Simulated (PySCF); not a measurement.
**C5H7NO2Si (SMILES C=C(C#N)C[SiH2]OC=O): density, localisation and related maps**

```xyz
16

C    -2.5829    1.0244    0.3405
C    -1.8098   -0.0147    0.0286
C    -2.2603   -1.3285    0.3046
N    -2.6197   -2.3972    0.5115
C    -0.4510    0.0836   -0.5793
Si    0.8785   -0.1437    0.7666
O     2.2713    0.0222   -0.1428
C     3.4595    0.0034    0.4119
O     3.6705   -0.1124    1.5798
H    -3.5490    0.8954    0.7974
H    -2.2657    2.0341    0.1419
H    -0.3326   -0.6848   -1.3455
H    -0.3397    1.0551   -1.0625
H     0.8132    0.9306    1.7529
H     0.8577   -1.4717    1.3658
H     4.2525    0.1133   -0.3480
```

Geometry: GFN2-xTB.

All numbers below come from B3LYP/def2-SVPD, SCF density, gas phase in PySCF 2.14.0.

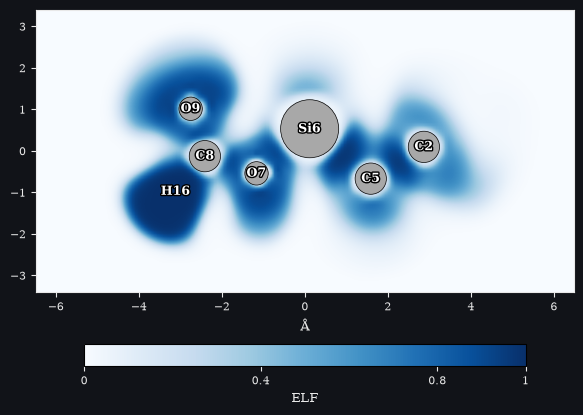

Figure 1. Electron localisation function on the plane of atoms O9, C8 and H16. Grey discs cover the atomic cores.

Q: Read the bonding off the picture.

A: Atoms in the plane: C, Si, O and H.
C–O (1.19 Å): the ELF peaks at about 0.85 between the atoms; a short, multiple covalent bond.
Si–O (1.67 Å): the ELF peaks at about 0.90 between the atoms, as expected for a shared but strongly polarised pair.
C–Si (1.91 Å): the ELF peaks at about 0.95 between the atoms (a covalent bond).
C–H (1.10 Å): the ELF climbs to about 1 towards the hydrogen, as it does in any bond to H (an ordinary covalent bond to hydrogen).
C–O (1.31 Å): the ELF peaks at about 0.90 between the atoms (a polar covalent bond).
The ELF also peaks beside O7 and O9, away from the bonds: lone-pair regions.

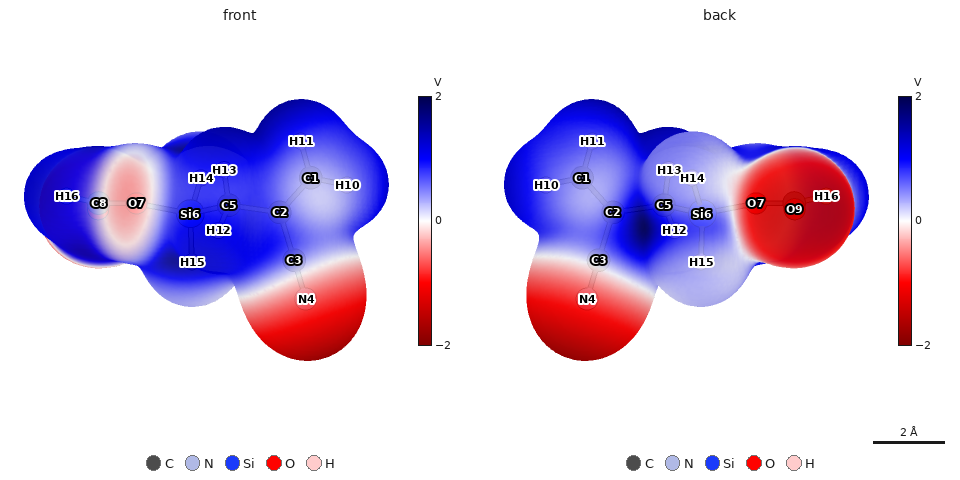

Figure 2. The molecular electrostatic potential painted on the density surface at 0.002 e/bohr³, seen from the front and from behind; red is negative and blue positive.

Q: Which sites attract a positive test charge, and which a negative one?

A: A positive charge is drawn to the negative regions and a negative charge to the positive ones. The most negative region (about −1.7 V) lies over N4, the most positive (about +1.6 V) over Si6. N4 is a likely acceptor of a hydrogen bond.

Run time: the TDDFT B3LYP/def2-SVPD run behind this (16 atoms in its input) took 62 s of wall time on one thread of Arm Neoverse V1, with a peak memory of 1 GiB. The host was shared, so the time is rough.
